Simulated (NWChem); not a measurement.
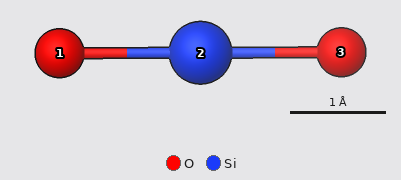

*The structure (ball-and-stick view, seen on its broad side; atoms are numbered from 1 in the order of the input).*

Bond lengths as drawn: O–Si 1.49 Å.

GW calculation, with input and output: SiO$_{2}$

- system: SiO$_{2}$, SMILES O=[Si]=O
- method: G0W0 (BHLYP)/pcseg-2, RKS (NWChem 7.3.0)

The geometry comes from this level: GFN2-xTB.

### Input file
```
start o2si
memory total 2200 mb
geometry noautoz
  O     0.691230    1.217290    0.513740
  Si   -0.000730    0.000440   -0.000160
  O    -0.690510   -1.217740   -0.513580
end
basis "ao basis" spherical
  * library pcseg-2
end
basis "ri basis" spherical bse
  * library def2-universal-JKFIT
end
dft
  xc bhlyp
  grid fine
  direct
  mulliken
  print low
end
gw
  method analytic
  states alpha occ 5 vir 1
  rpa
end
task dft gw
```

Run on 1 thread of Intel Xeon @ 2.50GHz (Skylake/Cascade Lake), 16 GiB of memory available, shared host.

Command:
```bash
nwchem o2si.nw > o2si.out
```

### Log
```
Northwest Computational Chemistry Package (NWChem) 7.3.0
             --------------------------------------------------------

           Job information
           ---------------

    nwchem branch   = 7.3.0
    use scalapack   = T
    input           = o2si.nw
    prefix          = o2si.
    data base       = ./o2si.db
    status          = startup
    nproc           =        1

           Memory information
           ------------------

    heap     =     72089596 doubles =      550.0 Mbytes
    stack    =     72089601 doubles =      550.0 Mbytes
    global   =    144179200 doubles =     1100.0 Mbytes (distinct from heap & stack)
    total    =    288358397 doubles =     2200.0 Mbytes
    verify   = yes
    hardfail = no

           Directory information
           ---------------------

  0 permanent = .
  0 scratch   = .

                                NWChem Input Module
                                -------------------

 Scaling coordinates for geometry "geometry" by  1.889725989
 (inverse scale =  0.529177249)

 ORDER OF PRIMARY AXIS IS BEING SET TO 4
 D4H symmetry detected

                             Geometry "geometry" -> ""
                             -------------------------

 Output coordinates in angstroms (scale by  1.889725989 to convert to a.u.)

  No.       Tag          Charge          X              Y              Z
 ---- ---------------- ---------- -------------- -------------- --------------
    1 O                    8.0000     0.00000000     0.00000000     1.49113739
    2 Si                  14.0000     0.00000000     0.00000000    -0.00000000
    3 O                    8.0000     0.00000000     0.00000000    -1.49113739

      Atomic Mass
      -----------

      O                 15.994910
      Si                27.976930

 Effective nuclear repulsion energy (a.u.)      90.8496938584

            Nuclear Dipole moment (a.u.)
            ----------------------------
        X                 Y               Z
 ---------------- ---------------- ----------------
     0.0000000000     0.0000000000     0.0000000000

      Symmetry information
      --------------------

 Group name             D4h
 Group number             28
 Group order              16
 No. of unique centers     2

      Symmetry unique atoms

     1    2

            XYZ format geometry
            -------------------
     3
 geometry
 O                     0.00000000     0.00000000     1.49113739
 Si                    0.00000000     0.00000000    -0.00000000
 O                     0.00000000     0.00000000    -1.49113739

 ==============================================================================
                                internuclear distances
 ------------------------------------------------------------------------------
       center one      |      center two      | atomic units |  angstroms
 ------------------------------------------------------------------------------
    2 Si               |   1 O                |     2.81784  |     1.49114
    3 O                |   2 Si               |     2.81784  |     1.49114
 ------------------------------------------------------------------------------
                         number of included internuclear distances:          2
 ==============================================================================

 ==============================================================================
                                 internuclear angles
 ------------------------------------------------------------------------------
        center 1       |       center 2       |       center 3       |  degrees
 ------------------------------------------------------------------------------
    1 O                |   2 Si               |   3 O                |   180.00
 ------------------------------------------------------------------------------
                            number of included internuclear angles:          1
 ==============================================================================

 Summary of "ao basis" -> "" (spherical)
 ------------------------------------------------------------------------------
       Tag                 Description            Shells   Functions and Types
 ---------------- ------------------------------  ------  ---------------------
 *                          pcseg-2                   on all atoms

 Summary of "ri basis" -> "" (spherical)
 ------------------------------------------------------------------------------
       Tag                 Description            Shells   Functions and Types
 ---------------- ------------------------------  ------  ---------------------
 *                    def2-universal-JKFIT            on all atoms

                                 NWChem GW Module
                                 ----------------

                                 NWChem DFT Module
                                 -----------------

                      Basis "ao basis" -> "ao basis" (spherical)
                      -----
  [basis functions not shown]

 Summary of "ao basis" -> "ao basis" (spherical)
 ------------------------------------------------------------------------------
       Tag                 Description            Shells   Functions and Types
 ---------------- ------------------------------  ------  ---------------------
 O                          pcseg-2                 10       30   4s3p2d1f
 Si                         pcseg-2                 12       34   5s4p2d1f

  Caching 1-el integrals

 !! scf_movecs_sym_adapt:   18 vectors were symmetry contaminated

  Symmetry fudging

 !! scf_movecs_sym_adapt:   18 vectors were symmetry contaminated

   Time after variat. SCF:      0.6

     ---------------------------------------------
      Total Density - Mulliken Population Analysis
     ---------------------------------------------

    Atom       Charge   Shell Charges
 -----------   ------   -------------------------------------------------------
    1 O    8     9.09   2.00  0.65  0.94  0.29  2.15  2.32  0.72  0.00  0.02  0.00
    2 Si  14    11.83   2.00  0.47  1.53  0.54  0.16  5.91  0.38  0.52  0.06  0.01  0.19  0.04
    3 O    8     9.09   2.00  0.65  0.94  0.29  2.15  2.32  0.72  0.00  0.02  0.00
   Time prior to 1st pass:      0.6

           Memory utilization after 1st SCF pass:
           Heap Space remaining (MW):       37.85            37852172
          Stack Space remaining (MW):       72.09            72088980

   convergence    iter        energy       DeltaE   RMS-Dens  Diis-err    time
 ---------------- ----- ----------------- --------- --------- ---------  ------
 d= 0,ls=0.0,diis     1   -439.7901768556 -5.31D+02  1.49D-02  1.34D+00     1.5
 d= 0,ls=0.0,diis     2   -439.5943402289  1.96D-01  8.83D-03  3.59D+00     2.4
 d= 0,ls=0.0,diis     3   -439.9434489968 -3.49D-01  6.26D-04  5.39D-03     3.3
 d= 0,ls=0.0,diis     4   -439.9440487220 -6.00D-04  1.57D-04  4.39D-04     4.2
 d= 0,ls=0.0,diis     5   -439.9441188181 -7.01D-05  8.27D-05  1.91D-05     5.1
  Resetting Diis
 d= 0,ls=0.0,diis     6   -439.9441267788 -7.96D-06  1.95D-05  9.92D-07     6.0
 d= 0,ls=0.0,diis     7   -439.9441271717 -3.93D-07  1.77D-06  2.74D-08     6.9

         Total DFT energy =     -439.944127171673
      One electron energy =     -789.132900109855
           Coulomb energy =      296.447119963131
    Exchange-Corr. energy =      -38.108040883377
 Nuclear repulsion energy =       90.849693858428

 Numeric. integr. density =       29.999999953304

     Total iterative time =      6.3s

                  Occupations of the irreducible representations
                  ----------------------------------------------

                     irrep           alpha         beta
                     --------     --------     --------
                     a1g               5.0          5.0
                     a1u               0.0          0.0
                     a2g               0.0          0.0
                     a2u               4.0          4.0
                     b1g               0.0          0.0
                     b1u               0.0          0.0
                     b2g               0.0          0.0
                     b2u               0.0          0.0
                     eg                2.0          2.0
                     eu                4.0          4.0

     ---------------------------------------------
      Total Density - Mulliken Population Analysis
     ---------------------------------------------

    Atom       Charge   Shell Charges
 -----------   ------   -------------------------------------------------------
    1 O    8     8.67   2.00  0.63  0.90  0.35  1.94  2.01  0.81  0.00  0.02  0.00
    2 Si  14    12.66   2.00  0.46  1.53  0.68  0.10  5.91  0.59  0.88  0.08  0.02  0.36  0.05
    3 O    8     8.67   2.00  0.63  0.90  0.35  1.94  2.01  0.81  0.00  0.02  0.00

     -------------------------------------------
      Total Density - Lowdin Population Analysis
     -------------------------------------------

    Atom       Charge   Shell Charges
 -----------   ------   -------------------------------------------------------
    1 O    8     8.54   1.99  0.62  0.66  0.37  1.82  2.03  1.00  0.00  0.03  0.00
    2 Si  14    12.93   1.99  0.79  1.13  0.43  0.20  5.70  0.80  0.88  0.29  0.02  0.54  0.16
    3 O    8     8.54   1.99  0.62  0.66  0.37  1.82  2.03  1.00  0.00  0.03  0.00

                             ***********************
                             ***        GW       ***
                             ***********************

                      Basis "ri basis" -> "ri basis" (spherical)
                      -----
  [basis functions not shown]

 Summary of "ri basis" -> "ri basis" (spherical)
 ------------------------------------------------------------------------------
       Tag                 Description            Shells   Functions and Types
 ---------------- ------------------------------  ------  ---------------------
 O                    def2-universal-JKFIT          25       77   10s8p4d2f1g
 Si                   def2-universal-JKFIT          38      128   13s11p9d4f1g

                 Memory Information
                 ------------------
          Available GA per process is          1099.9 MBs
          Available stack per process is        550.0 MBs
          Available heap per process is         293.8 MBs

          Peak memory in Initialization
              Peak GA per process is                  3.9 MBs
              Peak stack per process is               0.1 MBs
              Peak heap per process is                4.2 MBs
              Memory not in MA per process            0.0 MBs

          Peak memory in AFF Calculation
              Peak GA per process is                 16.5 MBs
              Peak stack per process is              10.7 MBs
              Peak heap per process is                0.0 MBs
              Memory not in MA per process           10.7 MBs

          Computing 2-center integrals
          Computing Inverse Cholesky factor
          Computing 3-center integrals
          Computing V_xc ...

 Grid_pts file          = ./o2si.gridpts.0
 Record size in doubles =  12289        No. of grid_pts per rec  =   3070
 Max. records in memory =     55        Max. recs in file   = *********

          Computing Sigma_x
          Computing RPA polarizability
          Solving quasiparticle equations

                  Alpha Orbitals
          State     Energy (eV)     Error (eV)
          -----------------------------------
@GW        11        -13.741           0.002
@GW        12        -13.688           0.002
@GW        13        -13.688           0.002
@GW        14        -12.506           0.002
@GW        15        -12.506           0.002
@GW        16         -0.963           0.003

   Applying  -0.9731 eV scissor-shift to rest of particle states

   Applying   1.5595 eV scissor-shift to rest of hole states

  Exact exchange energy   =          -36.871130937473
 RPA correlation energy   =           -0.818361658678
  GM correlation energy   =           -0.860497570615

       Total RPA energy   =         -439.525477829152
        Total GM energy   =         -439.567613741089

     GW Timing Statistics
   ------------------------
   Init.   :          0.1s
     ERIs  :          0.8s
     Distr.:          0.0s
     Vxc   :          0.9s
   Sigma_x :          0.0s
   RPA     :          0.5s
   Wmn     :          0.0s
   Sigma_c :          0.0s
   GW total:          2.4s

 Task  times  cpu:        9.3s     wall:        9.3s
 Total times  cpu:        9.3s     wall:        9.3s
```

### Results in brief

- outcome: converged
- total energy: −439.944127 hartree
- wall time: 9.9 s
- peak memory: 0.14 GiB
